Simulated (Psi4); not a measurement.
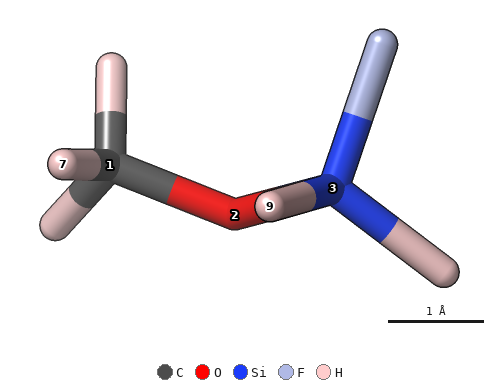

Figure 1. The input geometry (stick view, seen at a tilt; atoms are numbered from 1 in the order of the input). Bond lengths as drawn: C–H 1.09 to 1.10 Å, C–O 1.41 Å, F–Si 1.60 Å, H–Si 1.47 to 1.48 Å and O–Si 1.62 Å.

Single-point calculation, with input and output: CH5FOSi (charge +1) (part 1 of 2)

System: CH5FOSi, charge +1, multiplicity 2.
Method: OMP2/def2-SVP, UHF (Psi4 1.11).

The run did not end well. The geometry is that of the parent species in another charge or spin state. The geometry comes from this level: PBE0-D4/def2-TZVP.

### Log
```
=> Loading Basis Set <=

    Name: DEF2-SVP
    Role: ORBITAL
    Keyword: BASIS

         ---------------------------------------------------------
                                   SCF
                              UHF Reference
                        1 Threads,   2098 MiB Core
         ---------------------------------------------------------

  ==> Geometry <==

    Molecular point group: c1
    Full point group: C1

    Geometry (in Angstrom), charge = 1, multiplicity = 2:

       Center              X                  Y                   Z               Mass
    ------------   -----------------  -----------------  -----------------  -----------------
         C           -0.430737877313     1.804737387961    -0.731703168329    12.000000000000
         O           -0.894137877313     0.589837387961    -0.181303168329    15.994914619570
         SI           0.018362122687    -0.473662612039     0.636596831671    27.976926534650
         F            1.051462122687    -1.211162612039    -0.333403168329    18.998403162730
         H            0.039062122687     1.633037387961    -1.704103168329     1.007825032230
         H           -1.286437877313     2.467637387961    -0.866303168329     1.007825032230
         H            0.292862122687     2.297537387961    -0.072303168329     1.007825032230
         H           -0.898737877313    -1.487662612039     1.188596831671     1.007825032230
         H            0.841862122687     0.219837387961     1.656996831671     1.007825032230

  Running in c1 symmetry.

  Rotational constants: A =      0.43449  B =      0.12727  C =      0.10921 [cm^-1]
  Rotational constants: A =  13025.71929  B =   3815.40594  C =   3273.92887 [MHz]
  Nuclear repulsion =  182.271974550983259

  Charge       = 1
  Multiplicity = 2
  Electrons    = 41
  Nalpha       = 21
  Nbeta        = 20

  ==> Algorithm <==

  SCF Algorithm Type is PK.
  DIIS enabled.
  MOM disabled.
  Fractional occupation disabled.
  Guess Type is SAP.
  Energy threshold   = 1.00e-09
  Density threshold  = 1.00e-06
  Integral threshold = 1.00e-12

  ==> Primary Basis <==

  Basis Set: DEF2-SVP
    Blend: DEF2-SVP
    Number of shells: 41
    Number of basis functions: 85
    Number of Cartesian functions: 89
    Spherical Harmonics?: true
    Max angular momentum: 2

  ==> Integral Setup <==

  Using in-core PK algorithm.
   Calculation information:
      Number of atoms:                   9
      Number of AO shells:              41
      Number of primitives:             79
      Number of atomic orbitals:        89
      Number of basis functions:        85

      Integral cutoff                 1.00e-12
      Number of threads:                 1

  Performing in-core PK
  Using 13362680 doubles for integral storage.
  We computed 341998 shell quartets total.
  Whereas there are 371091 unique shell quartets.

  ==> DiskJK: Disk-Based J/K Matrices <==

    J tasked:                  Yes
    K tasked:                  Yes
    wK tasked:                  No
    Memory [MiB]:             1573
    Schwarz Cutoff:          1E-12

  Minimum eigenvalue in the overlap matrix is 1.0977668921E-02.
  Reciprocal condition number of the overlap matrix is 2.1294162121E-03.
    Using symmetric orthogonalization.

  ==> Pre-Iterations <==

  ==> SAP guess <==

   => Molecular Quadrature <=

    Radial Scheme          =       TREUTLER
    Pruning Scheme         =           NONE
    Nuclear Scheme         =       TREUTLER

    Blocking Scheme        =         OCTREE
    BS radius alpha        =              1
    Pruning alpha          =              1
    Radial Points          =             75
    Spherical Points       =            302
    Total Points           =         194478
    Total Blocks           =           1519
    Max Points             =            256
    Max Functions          =             84
    Weights Tolerance      =       1.00E-15

   -------------------------------------------------------
    Irrep   Nso     Nmo     Nalpha   Nbeta   Ndocc  Nsocc
   -------------------------------------------------------
     A         85      85      21      20      20       1
   -------------------------------------------------------
    Total      85      85      21      20      20       1
   -------------------------------------------------------

  ==> Iterations <==

                        Total Energy        Delta E     RMS |[F,P]|

   @UHF iter   1:  -502.28039871845965   -5.02280e+02   1.71481e-02 ADIIS+DIIS
   @UHF iter   2:  -502.80395970588575   -5.23561e-01   1.35624e-02 EDIIS+DIIS
   @UHF iter   3:  -503.38405476686694   -5.80095e-01   2.66636e-03 EDIIS+DIIS
   @UHF iter   4:  -503.41559228565870   -3.15375e-02   1.41026e-03 ADIIS+DIIS
   @UHF iter   5:  -503.42819100248539   -1.25987e-02   7.84213e-04 ADIIS+DIIS
   @UHF iter   6:  -503.43991682862952   -1.17258e-02   6.78016e-04 ADIIS+DIIS
   @UHF iter   7:  -503.44994376639966   -1.00269e-02   4.59433e-04 ADIIS+DIIS
   @UHF iter   8:  -503.45588925933919   -5.94549e-03   2.38617e-04 ADIIS+DIIS
   @UHF iter   9:  -503.45766374344385   -1.77448e-03   1.45104e-04 ADIIS+DIIS
   @UHF iter  10:  -503.45822940565085   -5.65662e-04   1.01558e-04 ADIIS+DIIS
   @UHF iter  11:  -503.45852493005236   -2.95524e-04   9.08043e-05 DIIS
   @UHF iter  12:  -503.45876705461933   -2.42125e-04   8.74552e-05 DIIS
   @UHF iter  13:  -503.45904477373949   -2.77719e-04   7.97388e-05 DIIS
   @UHF iter  14:  -503.45946293021382   -4.18156e-04   7.23928e-05 DIIS
   @UHF iter  15:  -503.46020417312604   -7.41243e-04   5.74279e-05 DIIS
   @UHF iter  16:  -503.46053232169743   -3.28149e-04   4.80841e-05 DIIS
   @UHF iter  17:  -503.46078398625355   -2.51665e-04   3.41771e-05 DIIS
   @UHF iter  18:  -503.46096879079653   -1.84805e-04   2.22381e-05 DIIS
   @UHF iter  19:  -503.46098670190486   -1.79111e-05   1.54356e-05 DIIS
   @UHF iter  20:  -503.46099621147914   -9.50957e-06   2.37127e-05 DIIS
   @UHF iter  21:  -503.46099876236792   -2.55089e-06   1.08839e-05 DIIS
   @UHF iter  22:  -503.46099938289274   -6.20525e-07   5.20755e-06 DIIS
   @UHF iter  23:  -503.46099955273792   -1.69845e-07   2.44312e-06 DIIS
   @UHF iter  24:  -503.46099959142157   -3.86837e-08   9.46896e-07 DIIS
   @UHF iter  25:  -503.46099959838830   -6.96673e-09   2.61075e-07 DIIS
   @UHF iter  26:  -503.46099959939727   -1.00897e-09   1.20054e-07 DIIS
   @UHF iter  27:  -503.46099959965420   -2.56932e-10   7.09251e-08 Converged
  Energy and wave function converged.

  ==> Post-Iterations <==

   @Spin Contamination Metric:   1.036790714E-02
   @S^2 Expected:                7.500000000E-01
   @S^2 Observed:                7.603679071E-01
   @S   Expected:                5.000000000E-01
   @S   Observed:                5.000000000E-01

    Orbital Energies [Eh]
    ---------------------

    Alpha Occupied:

       1A    -69.059395     2A    -26.482322     3A    -21.010875
       4A    -11.561684     5A     -6.426100     6A     -4.539089
       7A     -4.536085     8A     -4.533963     9A     -1.800086
      10A     -1.760108    11A     -1.254599    12A     -1.085276
      13A     -1.066787    14A     -0.993805    15A     -0.940323
      16A     -0.867871    17A     -0.860361    18A     -0.827907
      19A     -0.809140    20A     -0.792584    21A     -0.695391

    Alpha Virtual:

      22A     -0.049356    23A     -0.037373    24A     -0.000762
      25A      0.030455    26A      0.036865    27A      0.062085
      28A      0.070504    29A      0.095066    30A      0.140014
      31A      0.274940    32A      0.329337    33A      0.361931
      34A      0.384354    35A      0.419678    36A      0.430714
      37A      0.485120    38A      0.492626    39A      0.526935
      40A      0.585783    41A      0.625773    42A      0.632948
      43A      0.640820    44A      0.709761    45A      0.858194
      46A      0.883446    47A      0.916835    48A      0.930989
      49A      1.000765    50A      1.095663    51A      1.255029
      52A      1.370293    53A      1.376071    54A      1.382125
      55A      1.399728    56A      1.426759    57A      1.534173
      58A      1.594655    59A      1.627833    60A      1.687650
      61A      1.736385    62A      1.750241    63A      1.770651
      64A      1.824608    65A      1.866020    66A      1.900061
      67A      1.946986    68A      2.132729    69A      2.230156
      70A      2.280958    71A      2.344674    72A      2.388127
      73A      2.602857    74A      2.706745    75A      2.737055
      76A      2.843957    77A      3.010512    78A      3.045322
      79A      3.189744    80A      3.269611    81A      3.286478
      82A      3.335607    83A      3.369541    84A      3.387792
      85A      3.762824

    Beta Occupied:

       1A    -69.059839     2A    -26.481643     3A    -20.969444
       4A    -11.563607     5A     -6.426736     6A     -4.540050
       7A     -4.536788     8A     -4.534425     9A     -1.761355
      10A     -1.662620    11A     -1.230379    12A     -1.037668
      13A     -0.963776    14A     -0.932995    15A     -0.871242
      16A     -0.863847    17A     -0.846269    18A     -0.800958
      19A     -0.783860    20A     -0.691346

    Beta Virtual:

      21A     -0.294818    22A     -0.043338    23A     -0.019676
      24A      0.008450    25A      0.035673    26A      0.039522
      27A      0.063484    28A      0.080801    29A      0.103334
      30A      0.143113    31A      0.277481    32A      0.332566
      33A      0.372520    34A      0.396617    35A      0.429610
      36A      0.444936    37A      0.487166    38A      0.504046
      39A      0.529751    40A      0.595167    41A      0.626986
      42A      0.634531    43A      0.647317    44A      0.722743
      45A      0.868499    46A      0.887910    47A      0.919006
      48A      1.003289    49A      1.045981    50A      1.116361
      51A      1.298908    52A      1.375038    53A      1.379140
      54A      1.391493    55A      1.413923    56A      1.437388
      57A      1.541226    58A      1.598648    59A      1.632582
      60A      1.693237    61A      1.743675    62A      1.755529
      63A      1.776228    64A      1.833794    65A      1.875099
      66A      1.910201    67A      1.951753    68A      2.135482
      69A      2.239333    70A      2.283022    71A      2.363235
      72A      2.395592    73A      2.693517    74A      2.741917
      75A      2.778727    76A      2.889581    77A      3.034739
      78A      3.077605    79A      3.212043    80A      3.271029
      81A      3.300146    82A      3.350038    83A      3.374157
      84A      3.397593    85A      3.764894

    Final Occupation by Irrep:
              A
    DOCC [    20 ]
    SOCC [     1 ]
    NA   [    21 ]
    NB   [    20 ]

  @UHF Final Energy:  -503.46099959965420

   => Energetics <=

    Nuclear Repulsion Energy =            182.2719745509832592
    One-Electron Energy =               -1049.0033525029641623
    Two-Electron Energy =                 363.2703783523267020
    Total Energy =                       -503.4609995996542011

  UHF NO Occupations:
  HONO-2 :   19  A 1.9982234
  HONO-1 :   20  A 1.9978639
  HONO-0 :   21  A 1.0000000
  LUNO+0 :   22  A 0.0021361
  LUNO+1 :   23  A 0.0017766
  LUNO+2 :   24  A 0.0005981
  LUNO+3 :   25  A 0.0002708

Computation Completed

Properties will be evaluated at   0.000000,   0.000000,   0.000000 [a0]

Properties computed using the SCF density matrix

 Multipole Moments:

 ------------------------------------------------------------------------------------
     Multipole            Electronic (a.u.)      Nuclear  (a.u.)        Total (a.u.)
 ------------------------------------------------------------------------------------

 L = 1.  Multiply by 2.5417464519 to convert [e a0] to [Debye]
 Dipole X            :          1.0889233           -1.9439440           -0.8550207
 Dipole Y            :         -3.9537363            5.9446443            1.9909080
 Dipole Z            :         -0.5394274            0.5177225           -0.0217049
 Magnitude           :                                                    2.1668516

 ------------------------------------------------------------------------------------
```

Run time: the Psi4 run behind this (9 atoms in its input) lasted 2.3 min of wall time on one thread of Intel Xeon Platinum 8259CL (Skylake/Cascade Lake). The host was shared with other jobs.
